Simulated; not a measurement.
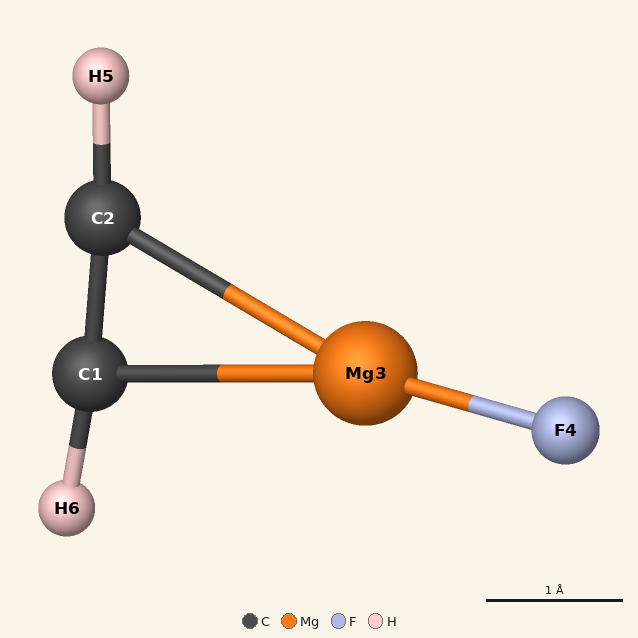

Orthographic view with a scale bar. Charge +1, singlet. Computed geometry: PBE-D4/def2-SVP optimisation. No frequency run is at hand to confirm it as a minimum.

Give an XYZ file in the frame of the picture: x to the right, y up, z towards the viewer, origin at the mean of the atomic positions.

```xyz
6
C2H2FMg
C   -0.92  -0.32  -0.71
C   -0.83   0.83  -0.28
Mg   1.11  -0.32   0.62
F    2.58  -0.74   1.46
H   -0.84   1.87   0.05
H   -1.09  -1.31  -1.14
```

Cost: the calculation behind this (6 atoms in its input) took 18 s on 2 threads of Arm Neoverse V2. The host was shared, so the time is rough. The program was a development build.
